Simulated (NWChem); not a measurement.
**SVWN5/jorge-DZP (esp resp) run of ZnF2 (SMILES [F][Zn][F])**

What is the vertical ionisation energy of ZnF2 at SVWN5/jorge-DZP (esp resp)? 

The calculation is run with NWChem 7.3.0.

**1. The molecule**

The species is ZnF2 (3 atoms), meant as a singlet with charge 0. SMILES: `[F][Zn][F]`. The shape comes from GFN1-xTB, which is rough for such elements, and wasn't checked as a minimum.

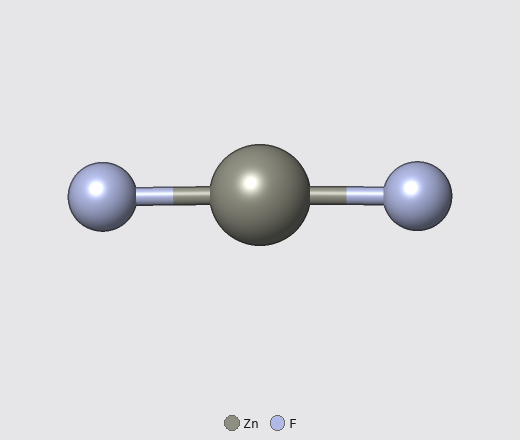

The structure, seen from a chosen angle (zinc grey, fluorine light blue).

**2. The energy at SVWN5/jorge-DZP (esp resp)**

Input file input.nw:

```
start input
title "ZnF2"
memory stack 880 mb heap 220 mb global 1100 mb

geometry noautosym nocenter noautoz
  Zn    -0.009230    -0.005300    -0.000580
  F     -0.012290    -0.018300     1.657000
  F      0.021520     0.023590    -1.656420
end

basis spherical bse
  * library jorge-DZP
end

dft
  xc slater vwn_5
  grid fine
  direct
  iterations 100
  mulliken
  noprint "final vectors analysis"
end

esp
  restrain
  range 0.4
  spacing 0.035
  recalculate
end

task dft energy
task esp
```

Started as:

```sh
$ nwchem input.nw > input.out
```

Output:

```text
[...]
          Wavefunction type:  closed shell.
          No. of atoms     :     3
          No. of electrons :    48
[...]
          Charge           :     0
          Spin multiplicity:     1
[...]
          AO basis - number of functions:    73
[...]
              XC Information
              --------------
                        Slater Exchange Functional  1.000 local
                      VWN V Correlation Functional  1.000 local
[...]
 d= 0,ls=0.0,diis     1  -1974.7398785886 -2.16D+03  3.40D-02  1.34D+01     0.6
[...]
 d= 0,ls=0.0,diis    10  -1974.9085597646 -6.49D-08  2.44D-06  1.62D-07     3.5
         Total DFT energy =    -1974.908559764607
      One electron energy =    -3129.723414009923
           Coulomb energy =     1057.308062246702
    Exchange-Corr. energy =      -87.880888085954
 Nuclear repulsion energy =      185.387680084568
[...]
      Total Density - Mulliken Population Analysis
     ---------------------------------------------
    Atom       Charge   Shell Charges
 -----------   ------   -------------------------------------------------------
    1 Zn  30    29.19   0.87  1.08  0.82  1.14  0.45  1.63  0.69  0.02  0.54  4.15  1.44  5.87  0.44  0.14  7.93  1.98  0.00
    2 F    9     9.41   0.94  1.03  0.87  1.09  3.97  1.50  0.00
    3 F    9     9.41   0.94  1.03  0.87  1.09  3.97  1.50  0.00
[...]
 Dipole moment                                  0.027609    0.027587    0.027587
 Quadrupole moment Qxx                          8.811442    8.804470    8.804470
                   Qyy                          8.809969    8.802999    8.802999
                   Qzz                        -17.621410  -17.607469  -17.607469
[...]
```

Run time: 5.7 s. Hardware: 1 thread of AMD EPYC 9R45 (Zen 5), shared host; peak memory 0.11 GiB.

**3. The doublet cation**

Input file f2zn.nw:

```
start f2zn
title "F2Zn"
memory total 2200 mb
charge 1

geometry units angstroms noautosym nocenter noautoz
 Zn      -0.009230      -0.005300      -0.000580
 F       -0.012290      -0.018300       1.657000
 F        0.021520       0.023590      -1.656420
end

basis spherical bse
 * library jorge-DZP
end

dft
 xc slater vwn_5
 mult 2
 grid fine
 direct
 maxiter 150
 mulliken
 print low
end

esp
 restrain
 range 0.4
 spacing 0.035
 recalculate
end

task dft energy
task esp
```

Started as:

```sh
$ nwchem f2zn.nw > f2zn.out
```

Output:

```text
[...]
 d= 0,ls=0.0,diis     1  -1973.9658355933 -2.16D+03  2.03D-02  7.02D+00     0.7
[...]
 d= 0,ls=0.5,diis    16  -1974.4344442883 -8.43D-07  2.98D-06  7.40D-07     6.1
[...]
         Total DFT energy =    -1974.434444639985
      One electron energy =    -3113.242965860293
           Coulomb energy =     1040.865221160792
    Exchange-Corr. energy =      -87.444380025052
 Nuclear repulsion energy =      185.387680084568
[...]
      Total Density - Mulliken Population Analysis
     ---------------------------------------------
    Atom       Charge   Shell Charges
 -----------   ------   -------------------------------------------------------
    1 Zn  30    28.86   0.87  1.08  0.82  1.14  0.45  1.63  0.61 -0.03  0.54  4.15  1.44  5.87  0.39  0.05  7.92  1.93  0.00
    2 F    9     9.07   0.94  1.03  0.90  1.08  3.89  1.23  0.00
    3 F    9     9.07   0.94  1.03  0.90  1.08  3.89  1.23  0.00
[...]
      <S2> =      0.7524 (Exact =     0.7500)
[...]
 Dipole moment                                  0.012195    0.012168    0.012168
 Quadrupole moment Qxx                          1.988725    1.982682    1.982682
                   Qyy                          1.988562    1.982519    1.982519
                   Qzz                         -3.977286   -3.965201   -3.965201
[...]
```

It took 9 s on 1 thread of AMD EPYC 9R45 (Zen 5), shared host; peak memory 0.11 GiB.

**4. Summary of results**

Level: SVWN5/jorge-DZP (esp resp).

| quantity | value |
| --- | --- |
| singlet ZnF2: total energy | -1974.90856 Eh |
| singlet ZnF2: dipole moment | 0.07 D |
| doublet cation: total energy | -1974.43444 Eh |
| doublet cation: ⟨S²⟩ | 0.752 |
| vertical ionisation energy (to the doublet cation) | 12.901 eV |

In words: Removing an electron at fixed nuclei costs 12.90 eV (1245 kJ/mol). Mulliken charges (singlet ZnF2) run from -0.41 on F2 to +0.81 on Zn1; they depend strongly on the basis.
